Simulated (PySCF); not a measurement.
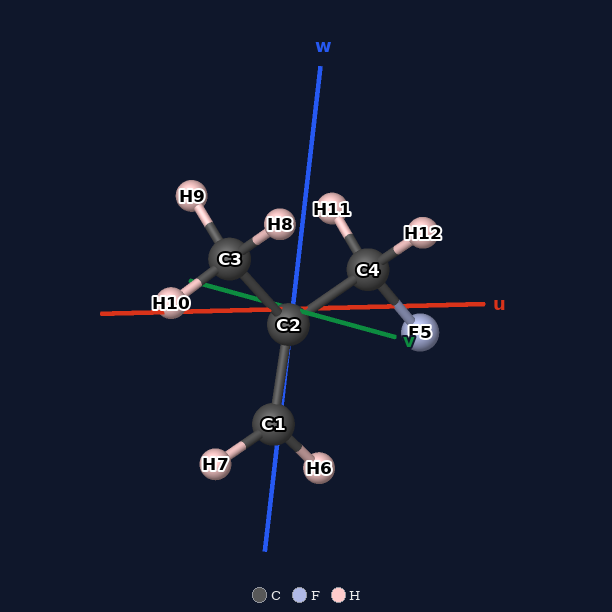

The lines u, v and w are the principal axes of the static dipole polarisability. The computed structure is the end point of a PBE0-D3(BJ)/def2-SVP optimisation. No frequency run is at hand to confirm it as a minimum. Level of theory: PBE0/aug-cc-pVDZ (PySCF 2.14.0).

Question. Along which axis is the molecule most polarisable, and along which least?

Answer. Most along w (nearly parallel to the C1–C2 bond), least along v.

Question. Give the three principal values.

Answer. u 53.4, v 41.7, w 64.5 bohr³; mean 53.2, anisotropy 19.7 bohr³.

The TDDFT PBE0/aug-cc-pVDZ run behind this (12 atoms in its input) took 34 s of wall time on one thread (processor not recorded).
